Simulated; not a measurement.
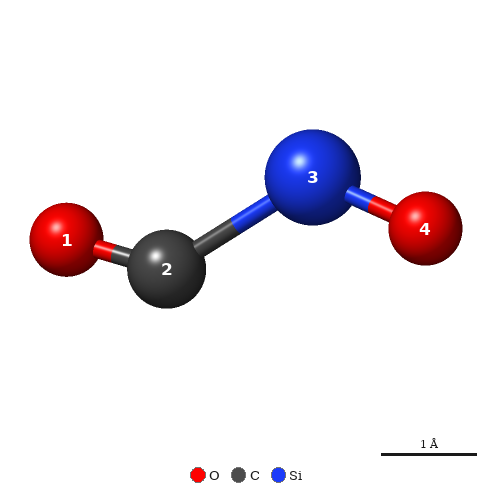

The picture comes from a calculation with the program.

Orthographic view with a scale bar. Geometry: atoms displaced at random (about 0.05 Å) from a stationary point of GFN2-xTB.

Write Cartesian coordinates in Å in the frame of the picture: x to the right, y up, z towards the viewer, origin at the mean of the atomic positions.

```xyz
4
CO2Si
O   -1.86  -0.12  -0.81
C   -0.81  -0.43  -0.29
Si   0.74   0.54   0.18
O    1.93   0.00   0.92
```

Time and hardware: the CCSD(T)/def2-TZVPP run behind this (4 atoms in its input) took 40 s of wall time on 4 threads (processor not recorded). The program was a development build.
